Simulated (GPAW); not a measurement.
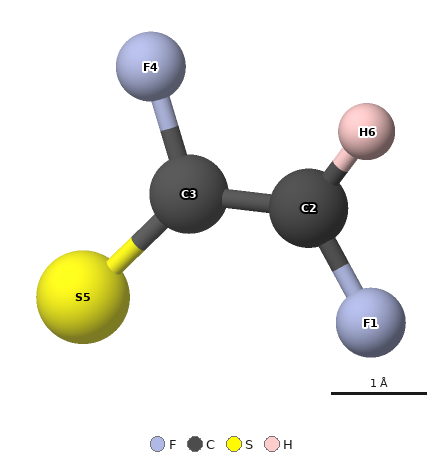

*The input geometry (ball-and-stick view, seen at a tilt; atoms are numbered from 1 in the order of the input).*

Bond lengths as drawn: C–C 1.34 Å, C–F 1.37 to 1.40 Å, C–H 1.08 Å and C–S 1.67 Å.

## Calculation of the molecule and its ions, with input and output: C2HF2S (charge −1) (part 1 of 2)

System: C2HF2S, charge −1.
Method: RPBE/real-space grid, scalar-relativistic datasets (GPAW 26.7.0).

The geometry comes from this level: GFN2-xTB.

### The program's output
```
__  _  _
 | _ |_)|_||  |
 |__||  | ||/\| - 26.7.0

units:  Angstrom and eV
cores:  1
OpenMP: False

Versions:
  Python: 3.12.14
  ASE:    3.29.0
  Numpy:  2.5.5
  Scipy:  1.18.1
  Libxc:  7.0.0

        _gpaw.cpython-312-aarch64-linux-gnu.so

Input parameters:
  mode=FD(),
  charge=-1,
  h=0.18,
  maxiter=100,
  occupations=Occupations(name='fermi-dirac', width=0.0, fixmagmom=False),
  symmetry=Symmetry(point_group=False, time_reversal=False),
  xc=XC(name='RPBE')

Diagonalizing LCAO Hamiltonian
Converting LCAO to fd mode
         .---------------------------------.
        /|                                 |
       / |                                 |
      /  |                                 |
     /   |                                 |
    /    |                                 |
   /     |                                 |
  /      |                                 |
 *       |                                 |
 |       |                                 |
 |       |                                 |
 |       |         F  H                    |
 |       |           C                     |
 |       |             C                   |
 |       |               F                 |
 |       |            S                    |
 |       |                                 |
 |       |                                 |
 |       .---------------------------------.
 |      /                                 /
 |     /                                 /
 |    /                                 /
 |   /                                 /
 |  /                                 /
 | /                                 /
 |/                                 /
 *---------------------------------*

Atoms  # Å, Bohr magnetons
|   | symbol |        x |        y |        z |    initial magnetic moments |
|---|--------|----------|----------|----------|-----------------------------|
| 0 |      F | 5.500000 | 7.217300 | 8.490100 | ( 0.0000,  0.0000,  0.0000) |
| 1 |      C | 6.624500 | 6.474300 | 8.236300 | ( 0.0000,  0.0000,  0.0000) |
| 2 |      C | 7.139500 | 6.305200 | 7.006800 | ( 0.0000,  0.0000,  0.0000) |
| 3 |      F | 8.288200 | 5.500000 | 7.057700 | ( 0.0000,  0.0000,  0.0000) |
| 4 |      S | 6.669600 | 6.861900 | 5.500000 | ( 0.0000,  0.0000,  0.0000) |
| 5 |      H | 7.043100 | 6.046000 | 9.134500 | ( 0.0000,  0.0000,  0.0000) |

Unit cell  # Å
| periodic |         x |         y |         z |   lengths |    angles |
|----------|-----------|-----------|-----------|-----------|-----------|
|       no | 13.788200 |  0.000000 |  0.000000 | 13.788200 | 90.000000 |
|       no |  0.000000 | 12.717300 |  0.000000 | 12.717300 | 90.000000 |
|       no |  0.000000 |  0.000000 | 14.634500 | 14.634500 | 90.000000 |

Number of symmetries: 1
Symmetry operations  # r_c * U_cc + t_c -> r_c
|   | kind |            matrix            |
|---|------|------------------------------|
| 0 |  E   |  1, 0, 0,  0, 1, 0,  0, 0, 1 |

BZ-sampling:
  Number of BZ points: 1
  Number of IBZ points: 1

  Monkhorst-Pack size: [1, 1, 1]
  Monkhorst-Pack shift: [0, 0, 0]

K-points  # in reciprocal-cell coordinates
|   |                                coordinates |     weight |
|---|--------------------------------------------|------------|
| 0 | (  0.00000000,   0.00000000,   0.00000000) | 1.00000000 |

Uniform wave function grid shape: (np.int64(75), np.int64(71), np.int64(79))
Spin-components: 1 (collinear spins)
Bands:           21
Projectors:      28
Spin-degeneracy: 2
Datatype:        float64

  Storage: CPU
  Wave functions: 70_673_400 bytes (70_673_400 per core)

Parallelization:
  kpt:    1
  domain: 1
  band:   1

Density:
  Valence electrons: 29.0
  Components: 1
  Grid points: [76 72 80]
  Charge: -1.0  # |e|

Potential:
  Grid points: [76 72 80]

species:
  F:
    name:    Fluorine
    Z:       9.0
    valence: 7
    core:    2
    charge:  0.0  # [|e|]
    file:    F.RPBE.gz
    compensation charges:
      type: gauss
      rc: 0.20  # [Å]
      lmax: 2
    cutoffs:
      filter: 1.14  # [Å]
      core: 0.74  # [Å]
    projectors
    | kind |    occ | energy [eV] | rcut [Å] |
    |------|--------|-------------|----------|
    |   2s |  2.000 |     -29.979 |    0.635 |
    |   2p |  5.000 |     -11.057 |    0.635 |
    |    s |        |      -2.768 |    0.635 |
    |    p |        |      16.154 |    0.635 |
    |    d |        |       0.000 |    0.635 |

    Using partial waves for F as LCAO basis

  C:
    name:    Carbon
    Z:       6.0
    valence: 4
    core:    2
    charge:  0.0  # [|e|]
    file:    C.RPBE.gz
    compensation charges:
      type: gauss
      rc: 0.20  # [Å]
      lmax: 2
    cutoffs:
      filter: 1.14  # [Å]
      core: 1.14  # [Å]
    projectors
    | kind |    occ | energy [eV] | rcut [Å] |
    |------|--------|-------------|----------|
    |   2s |  2.000 |     -13.815 |    0.635 |
    |   2p |  2.000 |      -5.254 |    0.635 |
    |    s |        |      13.396 |    0.635 |
    |    p |        |      21.957 |    0.635 |
    |    d |        |       0.000 |    0.635 |

    Using partial waves for C as LCAO basis

  S:
    name:    Sulfur
    Z:       16.0
    valence: 6
    core:    10
    charge:  0.0  # [|e|]
    file:    S.RPBE.gz
    compensation charges:
      type: gauss
      rc: 0.24  # [Å]
      lmax: 2
    cutoffs:
      filter: 1.77  # [Å]
      core: 1.66  # [Å]
    projectors
    | kind |    occ | energy [eV] | rcut [Å] |
    |------|--------|-------------|----------|
    |   3s |  2.000 |     -17.247 |    0.974 |
    |   3p |  4.000 |      -6.991 |    0.979 |
    |    s |        |       9.964 |    0.974 |
    |    p |        |      20.220 |    0.979 |
    |    d |        |       0.000 |    0.900 |

    Using partial waves for S as LCAO basis

  H:
    name:    Hydrogen
    Z:       1.0
    valence: 1
    core:    0
    charge:  0.0  # [|e|]
    file:    H.RPBE.gz
    compensation charges:
      type: gauss
      rc: 0.15  # [Å]
      lmax: 2
    cutoffs:
      filter: 0.85  # [Å]
      core: 0.53  # [Å]
    projectors
    | kind |    occ | energy [eV] | rcut [Å] |
    |------|--------|-------------|----------|
    |   1s |  1.000 |      -6.572 |    0.476 |
    |    s |        |      20.639 |    0.476 |
    |    p |        |       0.000 |    0.476 |

    Using partial waves for H as LCAO basis

Reference energy: -18365.561430  # eV

eigensolver:
  PPCG
  Converge bands: occupied
  niter=2

density mixing:
  MSR1-Mixer
  Pratt-step length: 0.05
  Maximum mixing coefficient: 0.75
  Old densities: 10
  SVD Regularization: 0.005
  Good broyden scale: 1.0
  Trust region scale: 1.0
  Backstep threshold: 4.0
  History deletion threshold: 6.0
  Fourier metric: weight=20.0, sigma=0.015

occupation numbers:
  # Zero width

FastPoissonSolver using
    Stencil: 6*3+1=19 point O(h^6) finite-difference Laplacian
    FFT axes: []
    FST axes: [np.int64(1), np.int64(0), np.int64(2)]

xc functional:
  name: RPBE with 2 nearest neighbor stencil
interpolation: tri-quintic # 5. degree polynomial

Initialization done in: 3.196 s

convergence criteria:
- Maximum [total energy] change in last 3 cyles: 0.0005 eV / valence electron
- Maximum integral of absolute [dens]ity change: 0.0001 electrons / valence electron
- Maximum integral of absolute [eigenst]ate change: 4e-08 eV^2 / valence electron
maximum number of iterations: 100

SCF iterations
|iter     |     time |      energy | eigst |  dens |
|---------|----------|-------------|-------|-------|
|iter:   1| 00:00:07 |  -34.555569 | +1.04 |       |
|iter:   2| 00:00:10 |  -34.391300 | -0.21 | -0.95 |
|iter:   3| 00:00:13 |  -33.244973 | +0.00 | -0.98 |
|iter:   4| 00:00:16 |  -33.249711 | -0.54 | -1.52 |
|iter:   5| 00:00:19 |  -33.252946c| -1.36 | -1.97 |
|iter:   6| 00:00:22 |  -33.254505c| -2.02 | -2.23 |
|iter:   7| 00:00:25 |  -33.254723c| -2.77 | -2.89 |
|iter:   8| 00:00:28 |  -33.254809c| -3.36 | -3.14 |
|iter:   9| 00:00:31 |  -33.254831c| -3.84 | -3.56 |
|iter:  10| 00:00:33 |  -33.254837c| -4.37 | -3.93 |
|iter:  11| 00:00:36 |  -33.254839c| -4.74 | -4.32c|
|iter:  12| 00:00:39 |  -33.254839c| -5.30 | -4.60c|
|iter:  13| 00:00:42 |  -33.254838c| -5.67 | -4.87c|
|iter:  14| 00:00:45 |  -33.254838c| -6.17 | -5.19c|
|iter:  15| 00:00:48 |  -33.254838c| -6.49 | -5.43c|
|iter:  16| 00:00:51 |  -33.254838c| -7.00 | -5.64c|
|iter:  17| 00:00:54 |  -33.254838c| -7.26 | -5.76c|
|iter:  18| 00:00:57 |  -33.254838c| -7.83c| -6.01c|

Converged in 18 steps
SCF loop duration: 52.920 s (2.940 s/step)
Energy contributions relative to reference atoms: (reference = -18365.561430)

Energy contributions:
  Kinetic:          40.601396
  Coulomb:         -38.080427
  Zero:              0.749096
  External:          0.000000
  Xc:              -36.524903
  Entropy:           0.000000
  Spinorbit:         0.000000
  ----------------------------
  Free energy:     -33.254838
  Extrapolated:    -33.254838

dipole moment: (-6.754057, -6.683285, -6.292574)  # |e|*Ang

Fermi level: 1.624
Eigenvalues  # (at kpt = [0.000, 0.000, 0.000])
| band index |      eig [eV] | occ [0-2] |
|------------|---------------|-----------|
|          0 |       -25.677 |     2.000 |
|        ... |               |           |
|          7 |        -6.228 |     2.000 |
|          8 |        -5.471 |     2.000 |
|          9 |        -5.199 |     2.000 |
|         10 |        -4.437 |     2.000 |
|         11 |        -3.267 |     2.000 |
|         12 |        -1.818 |     2.000 |
|         13 |        -0.174 |     2.000 |
|         14 |         0.475 |     2.000 |
|         15 |         2.773 |     0.000 |
|         16 |         3.161 |     0.000 |
|         17 |         3.255 |     0.000 |
|         18 |         3.351 |     0.000 |
|         19 |         3.752 |     0.000 |
|         20 |         3.911 |     0.000 |

Gap: 2.298 eV
Transition (v -> c):
  (s=0, k=0, n=14, [0.00, 0.00, 0.00]) -> (s=0, k=0, n=15, [0.00, 0.00, 0.00])
No difference between direct/indirect transitions
vacuum-level: 0.000  # V
start         -33.25484 eV
  __  _  _
 | _ |_)|_||  |
 |__||  | ||/\| - 26.7.0

units:  Angstrom and eV
cores:  1
OpenMP: False

Versions:
  Python: 3.12.14
  ASE:    3.29.0
  Numpy:  2.5.5
  Scipy:  1.18.1
  Libxc:  7.0.0

        _gpaw.cpython-312-aarch64-linux-gnu.so

Input parameters:
  mode=FD(),
  charge=0.0,
  h=0.18,
  maxiter=100,
  occupations=Occupations(name='fermi-dirac', width=0.0, fixmagmom=True),
  symmetry=Symmetry(point_group=False, time_reversal=False),
  xc=XC(name='RPBE')

timing:  # [seconds]
  Total: 56.134  # ━━━━━━━━━━━━━━━━━━━━━━━━━━━━━━━━━━━━━━━━━━━━━━━━━━━━━━━━━━
  Init:   3.196  # ━━━╸
  SCF:   52.920  # ━━━━━━━━━━━━━━━━━━━━━━━━━━━━━━━━━━━━━━━━━━━━━━━━━━━━━━╸

Max RSS: 1363.488  # MiB
```

Run time: the GPAW run behind this (6 atoms in its input) took 2.3 min on one thread of Arm Neoverse V2. The host was shared with other jobs, which can slow a run.
